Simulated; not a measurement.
Molecular dynamics of AlTaH5O3F3 (part 1 of 3)

System: AlTaH5O3F3.
Method: RHF/def2-SVP.

It belongs to a series of runs on one base structure; here: dynamics from the highest image of the converged band.

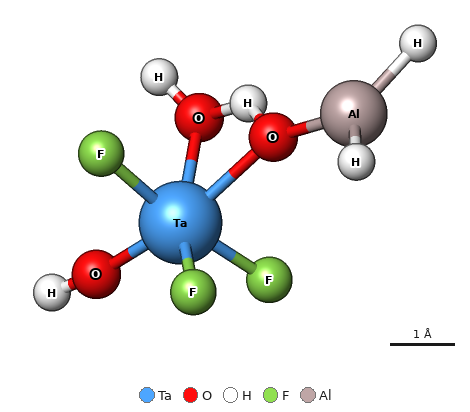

Figure 1. The starting structure (ball-and-stick view, seen at a tilt). Sticks mark near contacts.

## Key numbers

```json
{"quantity": "outcome", "value": "finished"}
{"quantity": "mean temperature over the second half", "value": "480 K"}
{"quantity": "trajectory", "value": "200 steps, 100 fs"}
{"quantity": "ensemble", "value": "nve"}
{"quantity": "temperature in the input", "value": "300.0 K"}
{"quantity": "time step", "value": "0.5 fs"}
{"quantity": "potential energy (last step)", "value": "−22421.4487 eV"}
{"quantity": "mean-field energy (last step)", "value": "−22421.4487 eV"}
{"quantity": "largest force (length of the vector) (last step)", "value": "3.288 eV/Å"}
{"quantity": "hardware", "value": "4 threads of Arm Neoverse V2, 24 GiB of memory available, shared host"}
{"quantity": "wall time", "value": "8.8 min (CPU time 33 min)"}
{"quantity": "peak memory", "value": "0.49 GiB"}
```

## Remarks

So short a trajectory is not equilibrated.

## The input
```yaml
crystal:
  periodic: [false, false, false]
  atoms:
    - { symbol: Ta, position_ang: [-0.271377, -0.184866, 0.339787] }
    - { symbol: O, position_ang: [1.83504, -0.212037, 0.446095] }
    - { symbol: H, position_ang: [2.405332, 0.270246, 1.026527] }
    - { symbol: F, position_ang: [-0.243467, 0.012321, 2.233084] }
    - { symbol: F, position_ang: [-0.155481, -0.575729, -1.509937] }
    - { symbol: O, position_ang: [-0.458271, 1.638798, 0.064793] }
    - { symbol: H, position_ang: [-0.431944, 2.576038, -0.010079] }
    - { symbol: F, position_ang: [-2.023062, -0.839953, 0.40875] }
    - { symbol: O, position_ang: [0.581535, -2.068495, 0.640976] }
    - { symbol: Al, position_ang: [0.355707, -3.774729, 0.741617] }
    - { symbol: H, position_ang: [1.642458, -4.657595, 0.561906] }
    - { symbol: H, position_ang: [-1.08178, -4.324539, 1.031469] }
    - { symbol: H, position_ang: [1.56121, -1.366659, 0.625211] }
basis:
  gaussian: { orbitals: def2-SVP }
hamiltonian:
  xc: hf
md:
  timestep: 0.5
  n_steps: 200
  ensemble: nve
  temperature: 300.0
  initial_velocities: maxwell_boltzmann
  seed: 10318
```

Command:
```bash
dft run input.yaml --threads 4 --pin off --max-ram 5120MiB --backend cpu --events-out ev --progress --plain --runs-dir out
```

## What the program printed
```
Engine: dft, aarch64-unknown-linux-gnu
Functional definition: HF
  exchange = exact_x
  correlation = 0
1622 factors; integrals over basis functions are off by at most 4.1e-4 eV
mean field evaluation 1: about -22411.7427 eV, gradient 7.3e1 eV
mean field evaluation 2: about -22411.9250 eV, gradient 7.3e1 eV
mean field evaluation 4: about -22421.2849 eV, gradient 4.0e0 eV
mean field evaluation 8: about -22421.3701 eV, gradient 6.5e-1 eV
mean field -22421.37089981 eV, -823.9701828168 hartree, gradient 2.5e-5 eV, S^2 0.000000; 0 other end points of the search recorded, 0 dependent functions left out
the calculation of the forces begins
reference -22421.37089981 eV, -823.9701828168 hartree; 41, 41 occupied and 118, 118 virtual orbitals, 1622 factors
md step     0: t =     0.00 fs  T =   300.0 K  F+E_penalty+E_count = -22421.37089981 eV  E_kin = 0.426558 eV  conserved = -22420.94434181 eV  (42 SCF iters)
these checks for a lower state are left out or cut short: starts, cluster_reference, orbital_swaps, neighbouring_geometries, increment
1622 factors; integrals over basis functions are off by at most 4.6e-4 eV
mean field evaluation 16: about -22420.9906 eV, gradient 4.1e0 eV
mean field -22421.36126426 eV, -823.9698287171 hartree, gradient 1.7e-5 eV, S^2 0.000000; 0 other end points of the search recorded, 0 dependent functions left out
the calculation of the forces begins
reference -22421.36126426 eV, -823.9698287171 hartree; 41, 41 occupied and 118, 118 virtual orbitals, 1622 factors
md step     1: t =     0.50 fs  T =   293.5 K  F+E_penalty+E_count = -22421.36126426 eV  E_kin = 0.417369 eV  conserved = -22420.94389543 eV  (40 SCF iters)
[... from here on the SCF iterations and repeated set-up lines of each step are left out, up to the last step ...]
md step     2: t =     1.00 fs  T =   277.4 K  F+E_penalty+E_count = -22421.33756550 eV  E_kin = 0.394444 eV  conserved = -22420.94312158 eV  (40 SCF iters)
md step     3: t =     1.50 fs  T =   259.6 K  F+E_penalty+E_count = -22421.31154996 eV  E_kin = 0.369124 eV  conserved = -22420.94242568 eV  (41 SCF iters)
md step     4: t =     2.00 fs  T =   247.6 K  F+E_penalty+E_count = -22421.29407325 eV  E_kin = 0.352008 eV  conserved = -22420.94206498 eV  (41 SCF iters)
md step     5: t =     2.50 fs  T =   245.2 K  F+E_penalty+E_count = -22421.29083224 eV  E_kin = 0.348692 eV  conserved = -22420.94214055 eV  (40 SCF iters)
md step     6: t =     3.00 fs  T =   251.8 K  F+E_penalty+E_count = -22421.30063475 eV  E_kin = 0.358019 eV  conserved = -22420.94261608 eV  (40 SCF iters)
md step     7: t =     3.50 fs  T =   262.2 K  F+E_penalty+E_count = -22421.31604661 eV  E_kin = 0.372743 eV  conserved = -22420.94330399 eV  (40 SCF iters)
md step     8: t =     4.00 fs  T =   269.2 K  F+E_penalty+E_count = -22421.32656800 eV  E_kin = 0.382718 eV  conserved = -22420.94385002 eV  (40 SCF iters)
md step     9: t =     4.50 fs  T =   267.6 K  F+E_penalty+E_count = -22421.32432086 eV  E_kin = 0.380492 eV  conserved = -22420.94382920 eV  (40 SCF iters)
md step    10: t =     5.00 fs  T =   258.3 K  F+E_penalty+E_count = -22421.31039607 eV  E_kin = 0.367324 eV  conserved = -22420.94307163 eV  (40 SCF iters)
md step    11: t =     5.50 fs  T =   249.6 K  F+E_penalty+E_count = -22421.29687932 eV  E_kin = 0.354845 eV  conserved = -22420.94203387 eV  (40 SCF iters)
md step    12: t =     6.00 fs  T =   251.8 K  F+E_penalty+E_count = -22421.29959386 eV  E_kin = 0.357965 eV  conserved = -22420.94162842 eV  (40 SCF iters)
md step    13: t =     6.50 fs  T =   269.0 K  F+E_penalty+E_count = -22421.32474661 eV  E_kin = 0.382410 eV  conserved = -22420.94233644 eV  (40 SCF iters)
md step    14: t =     7.00 fs  T =   294.3 K  F+E_penalty+E_count = -22421.36209564 eV  E_kin = 0.418432 eV  conserved = -22420.94366335 eV  (40 SCF iters)
md step    15: t =     7.50 fs  T =   314.6 K  F+E_penalty+E_count = -22421.39209485 eV  E_kin = 0.447371 eV  conserved = -22420.94472421 eV  (40 SCF iters)
md step    16: t =     8.00 fs  T =   319.3 K  F+E_penalty+E_count = -22421.39907332 eV  E_kin = 0.454031 eV  conserved = -22420.94504270 eV  (40 SCF iters)
md step    17: t =     8.50 fs  T =   305.5 K  F+E_penalty+E_count = -22421.37898504 eV  E_kin = 0.434366 eV  conserved = -22420.94461942 eV  (40 SCF iters)
md step    18: t =     9.00 fs  T =   278.7 K  F+E_penalty+E_count = -22421.33986542 eV  E_kin = 0.396253 eV  conserved = -22420.94361238 eV  (40 SCF iters)
md step    19: t =     9.50 fs  T =   250.9 K  F+E_penalty+E_count = -22421.29900520 eV  E_kin = 0.356711 eV  conserved = -22420.94229410 eV  (41 SCF iters)
md step    20: t =    10.00 fs  T =   236.7 K  F+E_penalty+E_count = -22421.27777125 eV  E_kin = 0.336505 eV  conserved = -22420.94126671 eV  (68 SCF iters)
md step    21: t =    10.50 fs  T =   246.6 K  F+E_penalty+E_count = -22421.29191175 eV  E_kin = 0.350587 eV  conserved = -22420.94132503 eV  (40 SCF iters)
md step    22: t =    11.00 fs  T =   279.5 K  F+E_penalty+E_count = -22421.34010753 eV  E_kin = 0.397389 eV  conserved = -22420.94271873 eV  (40 SCF iters)
md step    23: t =    11.50 fs  T =   321.0 K  F+E_penalty+E_count = -22421.40103620 eV  E_kin = 0.456359 eV  conserved = -22420.94467701 eV  (40 SCF iters)
md step    24: t =    12.00 fs  T =   351.0 K  F+E_penalty+E_count = -22421.44508944 eV  E_kin = 0.499140 eV  conserved = -22420.94594930 eV  (40 SCF iters)
md step    25: t =    12.50 fs  T =   356.8 K  F+E_penalty+E_count = -22421.45305475 eV  E_kin = 0.507311 eV  conserved = -22420.94574407 eV  (41 SCF iters)
md step    26: t =    13.00 fs  T =   340.3 K  F+E_penalty+E_count = -22421.42806703 eV  E_kin = 0.483827 eV  conserved = -22420.94424003 eV  (40 SCF iters)
md step    27: t =    13.50 fs  T =   316.7 K  F+E_penalty+E_count = -22421.39283636 eV  E_kin = 0.450345 eV  conserved = -22420.94249152 eV  (41 SCF iters)
md step    28: t =    14.00 fs  T =   303.9 K  F+E_penalty+E_count = -22421.37379568 eV  E_kin = 0.432142 eV  conserved = -22420.94165363 eV  (40 SCF iters)
md step    29: t =    14.50 fs  T =   310.9 K  F+E_penalty+E_count = -22421.38397882 eV  E_kin = 0.441988 eV  conserved = -22420.94199049 eV  (40 SCF iters)
md step    30: t =    15.00 fs  T =   334.7 K  F+E_penalty+E_count = -22421.41876669 eV  E_kin = 0.475943 eV  conserved = -22420.94282417 eV  (40 SCF iters)
md step    31: t =    15.50 fs  T =   367.0 K  F+E_penalty+E_count = -22421.46534234 eV  E_kin = 0.521883 eV  conserved = -22420.94345959 eV  (40 SCF iters)
md step    32: t =    16.00 fs  T =   400.4 K  F+E_penalty+E_count = -22421.51311376 eV  E_kin = 0.569310 eV  conserved = -22420.94380373 eV  (40 SCF iters)
md step    33: t =    16.50 fs  T =   430.2 K  F+E_penalty+E_count = -22421.55589768 eV  E_kin = 0.611750 eV  conserved = -22420.94414791 eV  (40 SCF iters)
md step    34: t =    17.00 fs  T =   452.7 K  F+E_penalty+E_count = -22421.58836757 eV  E_kin = 0.643733 eV  conserved = -22420.94463466 eV  (40 SCF iters)
md step    35: t =    17.50 fs  T =   463.8 K  F+E_penalty+E_count = -22421.60437435 eV  E_kin = 0.659441 eV  conserved = -22420.94493347 eV  (40 SCF iters)
md step    36: t =    18.00 fs  T =   462.4 K  F+E_penalty+E_count = -22421.60184185 eV  E_kin = 0.657430 eV  conserved = -22420.94441193 eV  (40 SCF iters)
md step    37: t =    18.50 fs  T =   455.9 K  F+E_penalty+E_count = -22421.59119263 eV  E_kin = 0.648220 eV  conserved = -22420.94297229 eV  (40 SCF iters)
md step    38: t =    19.00 fs  T =   459.5 K  F+E_penalty+E_count = -22421.59512313 eV  E_kin = 0.653292 eV  conserved = -22420.94183070 eV  (39 SCF iters)
md step    39: t =    19.50 fs  T =   483.7 K  F+E_penalty+E_count = -22421.63032407 eV  E_kin = 0.687818 eV  conserved = -22420.94250564 eV  (41 SCF iters)
md step    40: t =    20.00 fs  T =   522.0 K  F+E_penalty+E_count = -22421.68674258 eV  E_kin = 0.742167 eV  conserved = -22420.94457574 eV  (40 SCF iters)
md step    41: t =    20.50 fs  T =   554.3 K  F+E_penalty+E_count = -22421.73408906 eV  E_kin = 0.788170 eV  conserved = -22420.94591942 eV  (40 SCF iters)
md step    42: t =    21.00 fs  T =   567.0 K  F+E_penalty+E_count = -22421.75164590 eV  E_kin = 0.806222 eV  conserved = -22420.94542392 eV  (40 SCF iters)
md step    43: t =    21.50 fs  T =   563.1 K  F+E_penalty+E_count = -22421.74474600 eV  E_kin = 0.800717 eV  conserved = -22420.94402884 eV  (40 SCF iters)
md step    44: t =    22.00 fs  T =   555.2 K  F+E_penalty+E_count = -22421.73252265 eV  E_kin = 0.789372 eV  conserved = -22420.94315096 eV  (40 SCF iters)
md step    45: t =    22.50 fs  T =   551.9 K  F+E_penalty+E_count = -22421.72780551 eV  E_kin = 0.784702 eV  conserved = -22420.94310340 eV  (40 SCF iters)
md step    46: t =    23.00 fs  T =   554.5 K  F+E_penalty+E_count = -22421.73170925 eV  E_kin = 0.788425 eV  conserved = -22420.94328394 eV  (40 SCF iters)
md step    47: t =    23.50 fs  T =   561.4 K  F+E_penalty+E_count = -22421.74151337 eV  E_kin = 0.798276 eV  conserved = -22420.94323781 eV  (40 SCF iters)
md step    48: t =    24.00 fs  T =   572.7 K  F+E_penalty+E_count = -22421.75732410 eV  E_kin = 0.814239 eV  conserved = -22420.94308529 eV  (41 SCF iters)
md step    49: t =    24.50 fs  T =   589.0 K  F+E_penalty+E_count = -22421.78075200 eV  E_kin = 0.837537 eV  conserved = -22420.94321505 eV  (40 SCF iters)
md step    50: t =    25.00 fs  T =   608.8 K  F+E_penalty+E_count = -22421.80951889 eV  E_kin = 0.865683 eV  conserved = -22420.94383612 eV  (40 SCF iters)
md step    51: t =    25.50 fs  T =   625.9 K  F+E_penalty+E_count = -22421.83468384 eV  E_kin = 0.889999 eV  conserved = -22420.94468471 eV  (40 SCF iters)
md step    52: t =    26.00 fs  T =   632.9 K  F+E_penalty+E_count = -22421.84492283 eV  E_kin = 0.899901 eV  conserved = -22420.94502174 eV  (40 SCF iters)
md step    53: t =    26.50 fs  T =   628.1 K  F+E_penalty+E_count = -22421.83732502 eV  E_kin = 0.893106 eV  conserved = -22420.94421949 eV  (40 SCF iters)
md step    54: t =    27.00 fs  T =   620.7 K  F+E_penalty+E_count = -22421.82540276 eV  E_kin = 0.882584 eV  conserved = -22420.94281836 eV  (67 SCF iters)
md step    55: t =    27.50 fs  T =   624.3 K  F+E_penalty+E_count = -22421.83009973 eV  E_kin = 0.887644 eV  conserved = -22420.94245526 eV  (39 SCF iters)
md step    56: t =    28.00 fs  T =   642.3 K  F+E_penalty+E_count = -22421.85689863 eV  E_kin = 0.913209 eV  conserved = -22420.94369004 eV  (40 SCF iters)
md step    57: t =    28.50 fs  T =   663.6 K  F+E_penalty+E_count = -22421.88855319 eV  E_kin = 0.943569 eV  conserved = -22420.94498467 eV  (40 SCF iters)
md step    58: t =    29.00 fs  T =   675.8 K  F+E_penalty+E_count = -22421.90594320 eV  E_kin = 0.960915 eV  conserved = -22420.94502836 eV  (40 SCF iters)
md step    59: t =    29.50 fs  T =   676.7 K  F+E_penalty+E_count = -22421.90659514 eV  E_kin = 0.962236 eV  conserved = -22420.94435952 eV  (40 SCF iters)
md step    60: t =    30.00 fs  T =   671.4 K  F+E_penalty+E_count = -22421.89861223 eV  E_kin = 0.954630 eV  conserved = -22420.94398228 eV  (40 SCF iters)
md step    61: t =    30.50 fs  T =   663.3 K  F+E_penalty+E_count = -22421.88708596 eV  E_kin = 0.943143 eV  conserved = -22420.94394325 eV  (40 SCF iters)
md step    62: t =    31.00 fs  T =   653.4 K  F+E_penalty+E_count = -22421.87272697 eV  E_kin = 0.928982 eV  conserved = -22420.94374530 eV  (40 SCF iters)
md step    63: t =    31.50 fs  T =   643.6 K  F+E_penalty+E_count = -22421.85840598 eV  E_kin = 0.915164 eV  conserved = -22420.94324154 eV  (40 SCF iters)
md step    64: t =    32.00 fs  T =   639.0 K  F+E_penalty+E_count = -22421.85130359 eV  E_kin = 0.908532 eV  conserved = -22420.94277117 eV  (40 SCF iters)
md step    65: t =    32.50 fs  T =   643.7 K  F+E_penalty+E_count = -22421.85807078 eV  E_kin = 0.915283 eV  conserved = -22420.94278779 eV  (40 SCF iters)
md step    66: t =    33.00 fs  T =   657.3 K  F+E_penalty+E_count = -22421.87814608 eV  E_kin = 0.934645 eV  conserved = -22420.94350109 eV  (40 SCF iters)
md step    67: t =    33.50 fs  T =   672.5 K  F+E_penalty+E_count = -22421.90085378 eV  E_kin = 0.956207 eV  conserved = -22420.94464717 eV  (40 SCF iters)
md step    68: t =    34.00 fs  T =   678.3 K  F+E_penalty+E_count = -22421.90984917 eV  E_kin = 0.964404 eV  conserved = -22420.94544563 eV  (40 SCF iters)
md step    69: t =    34.50 fs  T =   668.1 K  F+E_penalty+E_count = -22421.89498407 eV  E_kin = 0.949937 eV  conserved = -22420.94504696 eV  (40 SCF iters)
md step    70: t =    35.00 fs  T =   647.4 K  F+E_penalty+E_count = -22421.86408754 eV  E_kin = 0.920521 eV  conserved = -22420.94356690 eV  (40 SCF iters)
md step    71: t =    35.50 fs  T =   631.3 K  F+E_penalty+E_count = -22421.84005030 eV  E_kin = 0.897592 eV  conserved = -22420.94245876 eV  (40 SCF iters)
md step    72: t =    36.00 fs  T =   630.9 K  F+E_penalty+E_count = -22421.83981759 eV  E_kin = 0.897004 eV  conserved = -22420.94281338 eV  (40 SCF iters)
md step    73: t =    36.50 fs  T =   643.7 K  F+E_penalty+E_count = -22421.85906817 eV  E_kin = 0.915200 eV  conserved = -22420.94386848 eV  (40 SCF iters)
md step    74: t =    37.00 fs  T =   659.3 K  F+E_penalty+E_count = -22421.88192644 eV  E_kin = 0.937445 eV  conserved = -22420.94448147 eV  (40 SCF iters)
md step    75: t =    37.50 fs  T =   669.8 K  F+E_penalty+E_count = -22421.89704869 eV  E_kin = 0.952393 eV  conserved = -22420.94465611 eV  (40 SCF iters)
md step    76: t =    38.00 fs  T =   671.4 K  F+E_penalty+E_count = -22421.89941784 eV  E_kin = 0.954684 eV  conserved = -22420.94473355 eV  (40 SCF iters)
md step    77: t =    38.50 fs  T =   662.5 K  F+E_penalty+E_count = -22421.88660051 eV  E_kin = 0.942028 eV  conserved = -22420.94457266 eV  (40 SCF iters)
md step    78: t =    39.00 fs  T =   644.6 K  F+E_penalty+E_count = -22421.86049518 eV  E_kin = 0.916526 eV  conserved = -22420.94396888 eV  (40 SCF iters)
md step    79: t =    39.50 fs  T =   623.7 K  F+E_penalty+E_count = -22421.82990012 eV  E_kin = 0.886789 eV  conserved = -22420.94311101 eV  (41 SCF iters)
md step    80: t =    40.00 fs  T =   608.5 K  F+E_penalty+E_count = -22421.80759735 eV  E_kin = 0.865131 eV  conserved = -22420.94246621 eV  (41 SCF iters)
md step    81: t =    40.50 fs  T =   605.4 K  F+E_penalty+E_count = -22421.80324163 eV  E_kin = 0.860777 eV  conserved = -22420.94246497 eV  (41 SCF iters)
md step    82: t =    41.00 fs  T =   614.3 K  F+E_penalty+E_count = -22421.81676097 eV  E_kin = 0.873496 eV  conserved = -22420.94326522 eV  (41 SCF iters)
md step    83: t =    41.50 fs  T =   627.1 K  F+E_penalty+E_count = -22421.83617239 eV  E_kin = 0.891594 eV  conserved = -22420.94457854 eV  (41 SCF iters)
md step    84: t =    42.00 fs  T =   630.8 K  F+E_penalty+E_count = -22421.84246693 eV  E_kin = 0.896852 eV  conserved = -22420.94561459 eV  (41 SCF iters)
md step    85: t =    42.50 fs  T =   616.3 K  F+E_penalty+E_count = -22421.82181746 eV  E_kin = 0.876362 eV  conserved = -22420.94545523 eV  (41 SCF iters)
md step    86: t =    43.00 fs  T =   587.0 K  F+E_penalty+E_count = -22421.77860836 eV  E_kin = 0.834575 eV  conserved = -22420.94403366 eV  (42 SCF iters)
md step    87: t =    43.50 fs  T =   557.4 K  F+E_penalty+E_count = -22421.73524913 eV  E_kin = 0.792609 eV  conserved = -22420.94264060 eV  (41 SCF iters)
md step    88: t =    44.00 fs  T =   542.1 K  F+E_penalty+E_count = -22421.71327096 eV  E_kin = 0.770756 eV  conserved = -22420.94251468 eV  (70 SCF iters)
md step    89: t =    44.50 fs  T =   543.2 K  F+E_penalty+E_count = -22421.71566634 eV  E_kin = 0.772356 eV  conserved = -22420.94331052 eV  (42 SCF iters)
md step    90: t =    45.00 fs  T =   553.2 K  F+E_penalty+E_count = -22421.73066658 eV  E_kin = 0.786580 eV  conserved = -22420.94408636 eV  (41 SCF iters)
md step    91: t =    45.50 fs  T =   562.9 K  F+E_penalty+E_count = -22421.74492894 eV  E_kin = 0.800333 eV  conserved = -22420.94459615 eV  (42 SCF iters)
md step    92: t =    46.00 fs  T =   565.3 K  F+E_penalty+E_count = -22421.74866872 eV  E_kin = 0.803816 eV  conserved = -22420.94485312 eV  (42 SCF iters)
md step    93: t =    46.50 fs  T =   557.0 K  F+E_penalty+E_count = -22421.73659458 eV  E_kin = 0.791927 eV  conserved = -22420.94466723 eV  (41 SCF iters)
md step    94: t =    47.00 fs  T =   539.2 K  F+E_penalty+E_count = -22421.71068175 eV  E_kin = 0.766725 eV  conserved = -22420.94395687 eV  (41 SCF iters)
md step    95: t =    47.50 fs  T =   519.2 K  F+E_penalty+E_count = -22421.68115675 eV  E_kin = 0.738159 eV  conserved = -22420.94299728 eV  (41 SCF iters)
md step    96: t =    48.00 fs  T =   506.4 K  F+E_penalty+E_count = -22421.66225411 eV  E_kin = 0.719978 eV  conserved = -22420.94227563 eV  (41 SCF iters)
md step    97: t =    48.50 fs  T =   508.1 K  F+E_penalty+E_count = -22421.66469912 eV  E_kin = 0.722477 eV  conserved = -22420.94222210 eV  (42 SCF iters)
md step    98: t =    49.00 fs  T =   524.7 K  F+E_penalty+E_count = -22421.68904566 eV  E_kin = 0.746046 eV  conserved = -22420.94299985 eV  (41 SCF iters)
md step    99: t =    49.50 fs  T =   547.8 K  F+E_penalty+E_count = -22421.72331737 eV  E_kin = 0.778962 eV  conserved = -22420.94435537 eV  (41 SCF iters)
md step   100: t =    50.00 fs  T =   563.9 K  F+E_penalty+E_count = -22421.74729879 eV  E_kin = 0.801733 eV  conserved = -22420.94556592 eV  (42 SCF iters)
md step   101: t =    50.50 fs  T =   561.3 K  F+E_penalty+E_count = -22421.74379872 eV  E_kin = 0.798061 eV  conserved = -22420.94573807 eV  (41 SCF iters)
md step   102: t =    51.00 fs  T =   539.5 K  F+E_penalty+E_count = -22421.71172669 eV  E_kin = 0.767134 eV  conserved = -22420.94459279 eV  (41 SCF iters)
```
